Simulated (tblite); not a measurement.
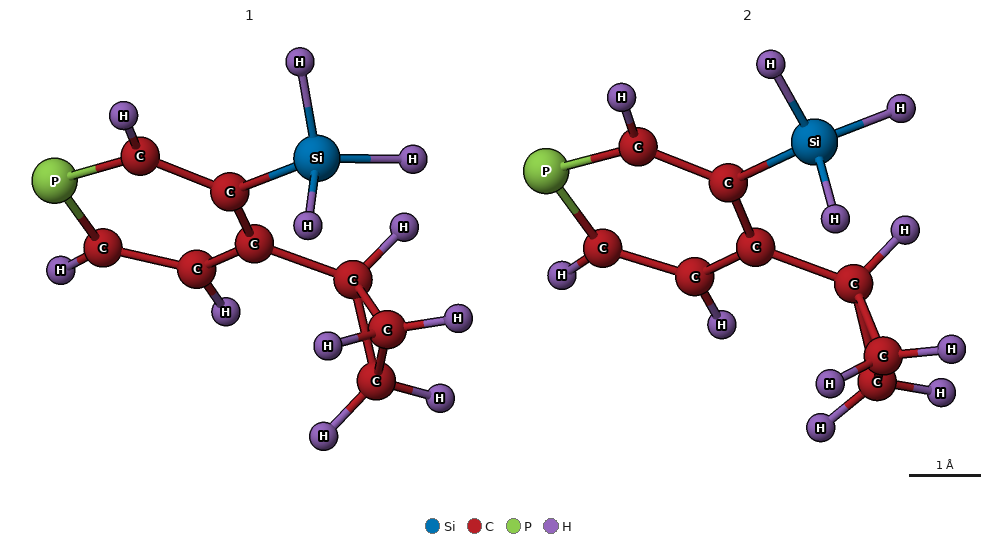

Two geometries of C8H11PSi, drawn at one scale. One is the start of a relaxation, the other its converged end. The picture is a ball-and-stick view, seen from a free direction.

Computed with tblite, GFN2-xTB geometry optimisation, gas phase. 

Which one is relaxed?

Answer. Structure 2 is the relaxed one. The largest move after the best rigid fit is that of an H atom, 0.74 Å. By element the largest moves are H 0.74 Å, C 0.38 Å, Si 0.23 Å, P 0.18 Å. Near-neighbour distances that change, for instance: C–H 1.128 → 1.079 Å, C–C 1.367 → 1.401 Å, C–C 1.535 → 1.505 Å, C–H 1.109 → 1.080 Å. Among the angles between lasting bonds that change: C–C–P 116.2° → 127.5°, C–P–C 109.9° → 99.3°, P–C–C 116.1° → 125.0°. Among other motions, torsion angles change about C–Si by about 30°, C–C by about 20°. Over 109 geometry steps the energy falls by 18.8 kcal/mol. The run took 0.9 s on 1 thread of Arm Neoverse V2 (shared host).
